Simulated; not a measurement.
# Ga₂SbAs seen along its three axes

Ga₂SbAs, tetragonal, space group P4̄m2 (No. 115), with a = 4.174 Å and c = 5.906 Å. Cell and atoms were relaxed with r²SCAN.

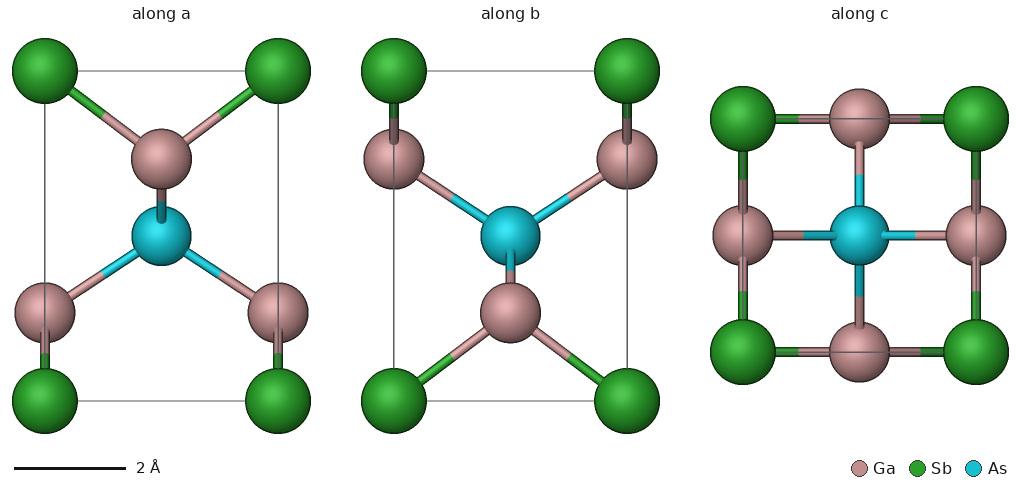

Down c the outline of the cell is a square, 4.17 Å on a side. The other two views show the cell's height c = 5.91 Å.

Atoms that lie behind one another merge in such a view: the 13 balls drawn show at 8 places down a, 8 places down b and 9 places down c.

The structure was constructed for the calculation and doesn't come from an experiment.

The run (cell relaxation, r2SCAN, Ga2SbAs, 4 atoms, k-mesh 8×8×6, cutoff 500 eV) took 47 s on 4 threads of Intel Xeon at 2.50GHz (Skylake/Cascade Lake), shared host.
